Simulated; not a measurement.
# States layer by layer in 1T-PdTe₂ bilayer

The density of states of 1T-PdTe₂ bilayer, projected onto the atoms of each layer (PBE-D3(BJ), 12 × 12 k-points in the plane). Symbols along the top name the layers, the dashed line is the Fermi level. The brightest or darkest 1 % of values share one colour.

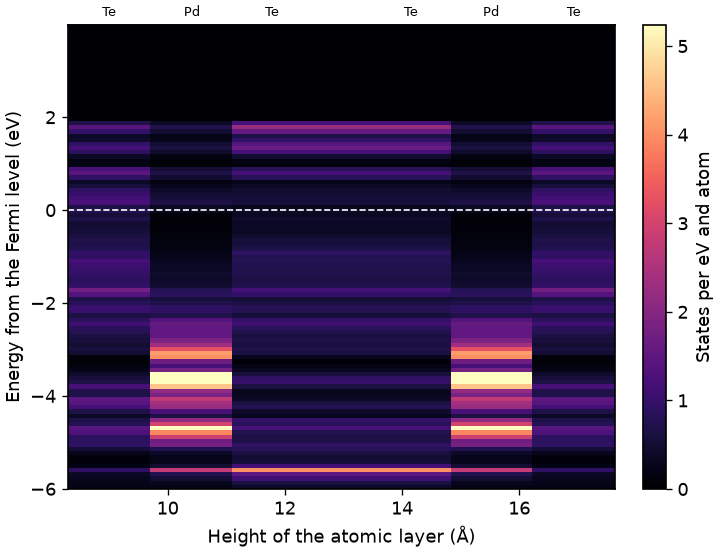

Within 1 eV of the Fermi level the Te layers at 9.0 and 16.9 Å have the most states, 0.77 per eV and atom, and the Pd layers at 10.4 and 15.5 Å the fewest, 0.28. Only some of the empty bands were computed, so the map stops below the last of them and may lack states near its top. Spin–orbit coupling is left out. Whether such a sheet can be made isn't tested here.

The run (SCF, bands and DOS, PBE-D3(BJ), Te2Pd, 6 atoms, k-mesh 12×12×1, cutoff 420 eV) took 27 s on 4 threads of Intel Xeon Platinum 8375C at 2.90GHz (Ice Lake), shared host.
